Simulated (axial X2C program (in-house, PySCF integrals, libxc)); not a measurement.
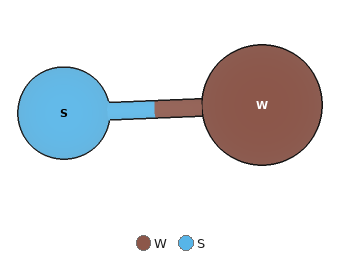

The molecule at the reference distance of 2.122 Å.

# WS: relativistic diatomic calculation

System: WS, single determinant with Ω = 1.
Method: HF, two-component X2C with atomic mean-field Coulomb and Gaunt terms, W dyall-cv3z, S dyall-av3z (cores contracted) (axial X2C program (in-house, PySCF integrals, libxc)).

### What the run reported

| quantity | value |
| --- | --- |
| outcome | not converged in a step after the SCF shown |
| hardware | 1 thread of Arm Neoverse N1, 98 GiB of memory available, shared host |
| wall time | 24 s |
| peak memory | 0.83 GiB |

### Diagnosis

The SCF whose log is shown converged, but a later step did not. The run therefore gave no full result. Hartree–Fock lacks correlation, so it usually binds too weakly.

### The input
```
{"zs": [74, 16], "q": 0, "bas": ["dyall-cv3z", "dyall-av3z"], "levels": ["PBE0", "HF", "PBE50"], "cc": true, "r0": 2.14, "thr": -1.0, "nmax": 90, "npts": 10, "nst": 2, "ntry": 6}
```

The line is the task of a batch: nuclear charges, charge, bases, the levels to run, a first guess of the distance and further settings. This report covers HF with spin-orbit coupling. The log is that of the reference distance 2.122 Å.

The run was one of a batch that the task file lists, launched with:
```bash
python <driver script> task.json out
```

### Log
```
two-component X2C + atomic mean field  HF
basis functions 247  fitting functions 1209  grid points 5079
iter        total energy     max residual
   1     -16535.700260518     1.05e+00
   2     -16535.750310466     2.29e-02
   3     -16535.753629956     1.15e-01
   4     -16535.755666139     2.62e-02
   5     -16535.756432834     2.38e-02
   6     -16535.757110036     3.69e-02
   7     -16535.757605306     1.63e-02
   8     -16535.757924214     5.48e-03
   9     -16535.758087637     1.13e-02
  10     -16535.758237426     8.43e-03
  11     -16535.758303576     1.53e-03
  12     -16535.758324932     1.34e-03
  13     -16535.758333400     1.45e-03
  14     -16535.758339849     5.47e-04
  15     -16535.758343898     2.56e-04
  16     -16535.758346071     4.76e-04
  17     -16535.758347270     2.87e-04
  18     -16535.758347875     5.75e-05
  19     -16535.758348075     7.52e-05
  20     -16535.758348114     4.38e-05
  21     -16535.758348120     8.36e-06
  22     -16535.758348121     3.30e-06
  23     -16535.758348121     3.04e-06
  24     -16535.758348121     7.93e-07
converged
one-electron -23276.61656552  Coulomb 6808.42283554  exact exchange -348.75907986  xc functional 0.00000000  nuclear repulsion 295.26193107  atomic mean-field constant -14.06746935
correlated 12  virtual 314  natural virtual 90  E(MP2) -0.285850143  MP2 remainder -0.012341941
iter   CCSD correlation   residual
   1     -0.278659959   1.50e-01
   2     -0.287345843   7.66e-02
   3     -0.292389075   4.16e-02
   4     -0.293775898   2.30e-02
   5     -0.294678594   1.15e-02
   6     -0.294844161   4.19e-03
   7     -0.294893891   1.31e-03
   8     -0.294900840   5.21e-04
   9     -0.294894391   2.61e-04
  10     -0.294897440   1.17e-04
  11     -0.294895215   5.25e-05
  12     -0.294895957   2.46e-05
  13     -0.294895619   1.32e-05
  14     -0.294895420   6.84e-06
  15     -0.294895338   3.45e-06
  16     -0.294895295   1.56e-06
  17     -0.294895287   7.41e-07
(T) -0.018028467961442505  T1 0.0646  D1 0.1410  max T2 0.067
```

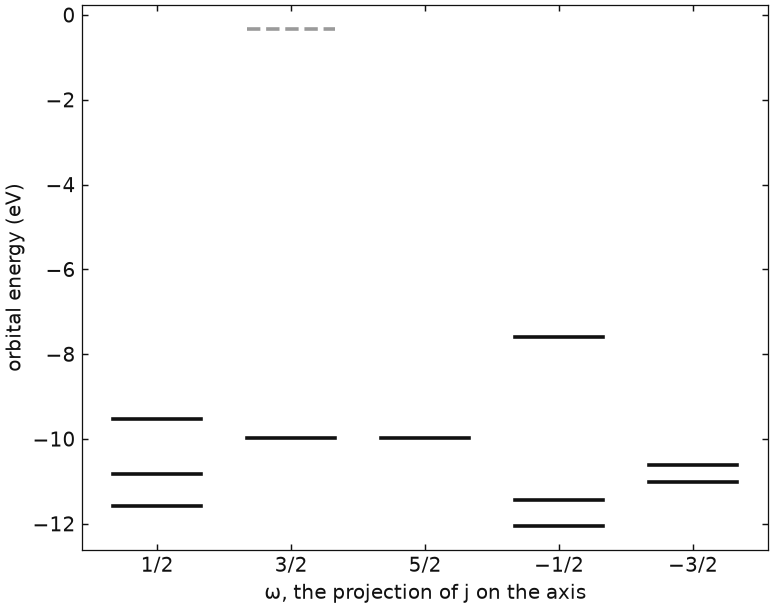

Orbital energies near the frontier at 2.12 Å, filled (solid) and empty (dashed). The highest filled spinor (−1/2; 44 % S p, 27 % W p) lies at −7.60 eV, the lowest empty one (3/2; 54 % W p, 23 % S p) at −0.34 eV.
